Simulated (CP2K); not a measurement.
**GaH3Br− ([GaBrH3]-): a chain of runs**

We compute a geometry optimisation (PM3), then the harmonic vibrations of GaH3Br− ([GaBrH3]-). 

Program for the calculation: CP2K 2026.2.

### Step 1. The structure to begin with

GaH3Br−: 5 atoms, total charge -1, spin state singlet. SMILES: `[H][Ga-]([H])([H])[Br]`. All atoms were displaced at random from a relaxed shape. The run starts from this shape.

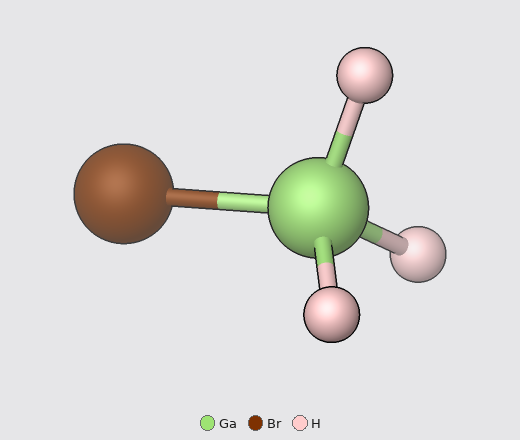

Viewed from a chosen angle; gallium green, bromine brown, hydrogen pink.

### Step 2. A geometry optimisation at PM3 (run 1)

Input file mol.inp:

```
&GLOBAL
 PROJECT_NAME mol
 RUN_TYPE GEO_OPT
 PRINT_LEVEL LOW
&END
&FORCE_EVAL
 METHOD Quickstep
 &DFT
  CHARGE -1
  # Quickstep
  &QS
   METHOD PM3
   EPS_DEFAULT 1.0E-10
   &SE
    &COULOMB
     CUTOFF [angstrom] 50
     RC_RANGE [angstrom] 0
    &END
    &EXCHANGE
     CUTOFF [angstrom] 50
     RC_RANGE [angstrom] 0
    &END
   &END
  &END
  # no periodic images
  &POISSON
   PERIODIC NONE
   POISSON_SOLVER ANALYTIC
  &END
  &SCF
   SCF_GUESS ATOMIC
   EPS_SCF 1.0E-07
   MAX_SCF 80
   ADDED_MOS 8
   &DIAGONALIZATION
    ALGORITHM STANDARD
   &END
   &MIXING
    METHOD DIRECT_P_MIXING
    ALPHA 0.4
   &END
  &END
  # extra output
  &PRINT
   &MOMENTS
    PERIODIC F
    REFERENCE COM
    MAX_MOMENT 1
   &END
   &MULLIKEN OFF
   &END
   &HIRSHFELD OFF
   &END
  &END
 &END
 # atoms, cell and kinds
 &SUBSYS
  &CELL
   ABC 10.2 10.6 10.8
   PERIODIC NONE
  &END
  &COORD
   SCALED T
   Ga   0.46632093   0.50344802   0.42509773
   Br   0.46155838   0.49917179   0.63039903
   H    0.61002289   0.49230038   0.36960097
   H    0.39352740   0.62323132   0.37414032
   H    0.38997711   0.37676868   0.37009384
  &END
 &END
&END
# ionic moves
&MOTION
 &GEO_OPT
  OPTIMIZER BFGS
  MAX_ITER 100
  MAX_FORCE 1.0E-04
  RMS_FORCE 6.7E-05
 &END
 &PRINT
  &TRAJECTORY
   &EACH
    GEO_OPT 1
   &END
  &END
  &FORCES ON
   &EACH
    GEO_OPT 1
   &END
  &END
  &RESTART OFF
  &END
  &RESTART_HISTORY OFF
  &END
 &END
&END
```

On the command line:

```
OMP_NUM_THREADS=1 cp2k.psmp -i mol.inp -o mol.out
```

What it wrote:

```text
CP2K| version string:                                       CP2K version 2026.2
[...]
 GLOBAL| Method name                                                        CP2K
[...]
 GLOBAL| Run type                                                        GEO_OPT
[...]
 *** WARNING in qs_environment.F:2210 :: More added MOs requested than     ***
 *** available. The full set of unoccupied MOs will be used. Use           ***
 *** 'ADDED_MOS -1' to always use all available MOs and to get rid of this ***
[...]
                             - Atoms:                                          5
[...]
                             - Spherical basis functions:                     11
[...]
 Number of electrons:                                                         14
[...]
     1 P_Mix/Diag. 0.40E+00    0.0     0.80044338       -15.6637666275 -1.57E+01
[...]
  *** SCF run converged in    30 steps ***
[...]
 ENERGY| Total FORCE_EVAL ( QS ) energy [hartree]            -17.016953192632833
[...]
 OPT| Step number                                                              0
[...]
 OPT| Total energy [hartree]                                      -17.0169531926
[...]
 OPT| Step number                                                             10
[...]
 OPT| Total energy [hartree]                                      -17.0247941352
[...]
 OPT| Step number                                                             11
[...]
 OPT| Total energy [hartree]                                      -17.0247942474
[...]
 ***                    GEOMETRY OPTIMIZATION COMPLETED                      ***
[...]
     4 DIIS/Diag.  0.61E-07    0.0     0.00000005       -17.0247942474 -3.20E-14
  *** SCF run converged in     4 steps ***
  Core-core repulsion energy [eV]:                            281.15721640636588
  Core Hamiltonian energy [eV]:                              -773.96642676484862
  Two-electron integral energy [eV]:                           59.08199802495479
  Electronic energy [eV]:                                    -744.42542775237121
  Total energy [eV]:                                         -463.26821134600533
  Atomic reference energy [eV]:                               459.86152238826702
  Heat of formation [kcal/mol]:                               -78.56011988263073
[...]
 SE_DIPOLE| Moment [Debye]          0.00018557      -0.00110942       0.20175283
 SE_DIPOLE| Derivative [a.u.]       0.00000000       0.00000000       0.00000000
 ENERGY| Total FORCE_EVAL ( QS ) energy [hartree]            -17.024794247440884
[...]
```

It took 1.3 s on 1 thread of Intel Xeon 6975P-C (Granite Rapids), shared host; peak memory 0.18 GiB.

Step by step:

```
step  energy from the first frame kept (eV)  largest force (eV/Å)
   1                                 0.0000                0.9920
   2                                -0.0651                0.6413
   3                                -0.0790                0.2342
   4                                -0.0820                0.1132
   5                                -0.0863                0.0950
   6                                -0.0869                0.0325
   7                                -0.0870                0.0078
   8                                -0.0870                0.0074
   9                                -0.0870                0.0140
  10                                -0.0871                0.0088
  11                                -0.0871                0.0020
  12                                -0.0871                0.0020
```

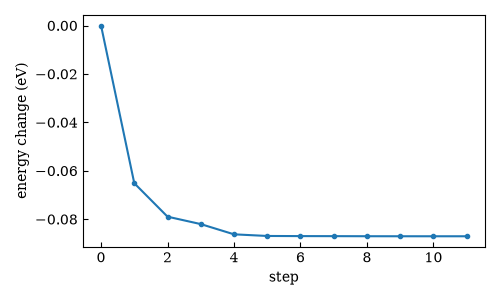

Energy along the run.

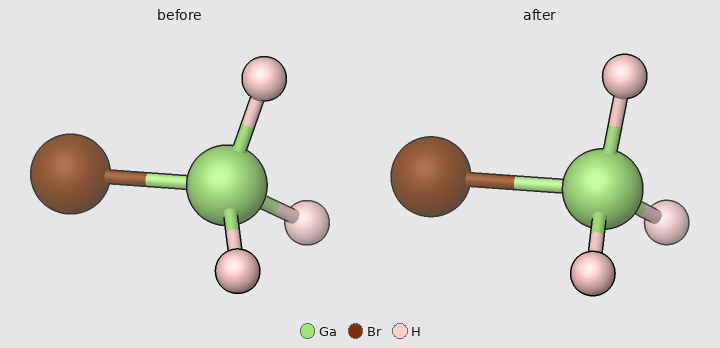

Before and after, at one scale.

After the run. Bond lengths: Ga1–Br2 2.411 Å, Ga1–H3 1.591 Å, Ga1–H4 1.591 Å, Ga1–H5 1.591 Å. Angles: Br2–Ga1–H3 103.0°, Br2–Ga1–H4 102.9°, Br2–Ga1–H5 102.9°, H3–Ga1–H4 115.1°, H3–Ga1–H5 115.2°, H4–Ga1–H5 115.1°.

### Step 3. The harmonic vibrations at PM3 (run 2)

Input file calc.py:

```python
import numpy as np
from ase import Atoms
from ase.calculators.cp2k import CP2K
from ase.vibrations import Vibrations
from ase.thermochemistry import IdealGasThermo

atoms = Atoms(['Ga', 'Br', 'H', 'H', 'H'],
              positions=[(4.736368, 5.289595, 4.417300),
                         (4.731288, 5.284911, 6.828773),
                         (6.287099, 5.251388, 4.063911),
                         (3.996017, 6.652337, 4.062295),
                         (3.927578, 3.967922, 4.056507)])
atoms.set_cell([10.4, 10.7, 10.8])
atoms.center()
inp = """
&FORCE_EVAL
    METHOD QUICKSTEP
    &DFT
        CHARGE -1
        MULTIPLICITY 1
        &QS
            METHOD PM3
            EPS_DEFAULT 1.0E-10
            &SE
                &COULOMB
                    CUTOFF [angstrom] 50
                    RC_RANGE [angstrom] 0
                &END COULOMB
                &EXCHANGE
                    CUTOFF [angstrom] 50
                    RC_RANGE [angstrom] 0
                &END EXCHANGE
            &END SE
        &END QS
        &POISSON
            PERIODIC NONE
            POISSON_SOLVER ANALYTIC
        &END POISSON
        &SCF
            SCF_GUESS ATOMIC
            EPS_SCF 1.0E-08
            MAX_SCF 80
            ADDED_MOS 8
            &DIAGONALIZATION
                ALGORITHM STANDARD
            &END DIAGONALIZATION
            &MIXING
                METHOD DIRECT_P_MIXING
                ALPHA 0.4
            &END MIXING
        &END SCF
        &PRINT
            &MOMENTS
                PERIODIC F
                REFERENCE COM
                MAX_MOMENT 1
            &END MOMENTS
            &MULLIKEN OFF
            &END MULLIKEN
            &HIRSHFELD OFF
            &END HIRSHFELD
        &END PRINT
    &END DFT
    &SUBSYS
    &END SUBSYS
&END FORCE_EVAL
"""
calc = CP2K(command="cp2k.psmp -s", label="run", inp=inp, basis_set=None, basis_set_file=None, potential_file=None, pseudo_potential=None, xc=None, cutoff=None, max_scf=None, charge=None, uks=False,
            force_eval_method=None, print_level="LOW", poisson_solver=None, stress_tensor=False)
atoms.calc = calc
energy = atoms.get_potential_energy()
print(f"energy {energy:.6f} eV")
vib = Vibrations(atoms, delta=0.01)
vib.run()
vib.summary()
modes = vib.get_energies()[-9:]
thermo = IdealGasThermo(vib_energies=modes, potentialenergy=energy, atoms=atoms, geometry="nonlinear", symmetrynumber=3, spin=0, ignore_imag_modes=True)
thermo.get_gibbs_energy(temperature=200, pressure=101325.0)
```

On the command line:

```
OMP_NUM_THREADS=1 python calc.py
```

What it wrote:

```text
energy -463.268211 eV
---------------------
  #    meV     cm^-1
---------------------
  0    1.3i     10.1i
  1    0.0i      0.0i
  2    0.0i      0.0i
  3    0.0i      0.0i
  4    0.3       2.2
  5    0.3       2.3
  6   33.4     269.3
  7   47.3     381.7
  8   47.3     381.7
  9   56.8     458.3
 10   62.8     506.7
 11   62.8     506.9
 12  288.1    2323.3
 13  288.1    2323.4
 14  289.5    2334.7
---------------------
Zero-point energy: 0.588 eV
Enthalpy components at T = 200.00 K:
===============================
Enthalpy components at T = 200.00 K:
===============================
E_pot               -463.268 eV
E_ZPE                  0.588 eV
Cv_trans (0->T)        0.026 eV
Cv_rot (0->T)          0.026 eV
Cv_vib (0->T)          0.018 eV
-------------------------------
U                   -462.611 eV
===============================
(C_v -> C_p)           0.017 eV
-------------------------------
H                   -462.594 eV
===============================

Entropy components at T = 200.00 K and P = 101325.0 Pa:
=================================================
{"":15s}{"S":13s}     {"T*S:13s}
S_trans (1 bar)    0.0016921 eV/K        0.338 eV
S_rot              0.0009100 eV/K        0.182 eV
S_elec             0.0000000 eV/K        0.000 eV
S_vib              0.0001210 eV/K        0.024 eV
S (1 bar -> P)    -0.0000011 eV/K       -0.000 eV
-------------------------------------------------
S                  0.0027220 eV/K        0.544 eV
=================================================

Free energy components at T = 200.00 K and P = 101325.0 Pa:
=======================
    H       -462.594 eV
 -T*S         -0.544 eV
-----------------------
    G       -463.138 eV
=======================
```

run.out (excerpt; [...] marks lines left out):

```text
CP2K| version string:                                       CP2K version 2026.2
[...]
 GLOBAL| Method name                                                        CP2K
[...]
 GLOBAL| Run type                                                   ENERGY_FORCE
[...]
 *** WARNING in qs_kind_types.F:2264 :: Information provided in the input ***
 *** file regarding BASIS for KIND <Ga> will be ignored!                  ***
 *** WARNING in qs_kind_types.F:2264 :: Information provided in the input ***
 *** file regarding BASIS for KIND <Br> will be ignored!                  ***
 *** WARNING in qs_kind_types.F:2264 :: Information provided in the input ***
 *** file regarding BASIS for KIND <H> will be ignored!                   ***
[...]
 *** WARNING in qs_environment.F:2210 :: More added MOs requested than     ***
[... 93 lines left out ...]
  Total energy [eV]:                                         -463.26821134703977
[...]
 SE_DIPOLE| Moment [Debye]          0.00012718      -0.00116085       0.20990865
 SE_DIPOLE| Derivative [a.u.]       0.00000000       0.00000000       0.00000000
 ENERGY| Total FORCE_EVAL ( QS ) energy [hartree]            -17.024768532639960
[...]
 Number of electrons:                                                         14
[...]
     1 P_Mix/Diag. 0.40E+00    0.0     0.00457822       -17.0247325377 -1.70E+01
[...]
    23 DIIS/Diag.  0.18E-07    0.0     0.00000002       -17.0247697384 -3.55E-15
```

Run time: 3 s. Hardware: 1 thread of Intel Xeon 6975P-C (Granite Rapids), shared host; peak memory 0.18 GiB.

### Step 4. Summary of results

| quantity | value |
| --- | --- |
| run 1, PM3: total energy at the end | -17.02479 Eh |
| run 1, PM3: heat of formation | -78.6 kcal/mol |
| run 2, PM3: lowest harmonic wavenumber | 269 cm⁻¹ |
| run 2, PM3: highest harmonic wavenumber | 2335 cm⁻¹ |
| run 2, PM3: zero-point energy | 56.7 kJ/mol |
| run 2, PM3: ideal-gas entropy at 200 K (symmetry number 3 as used) | 62.8 cal/(mol K) |

In words: The optimisation (run 1, PM3) took 11 steps. All 9 modes are real, so the shape is a minimum at this level.
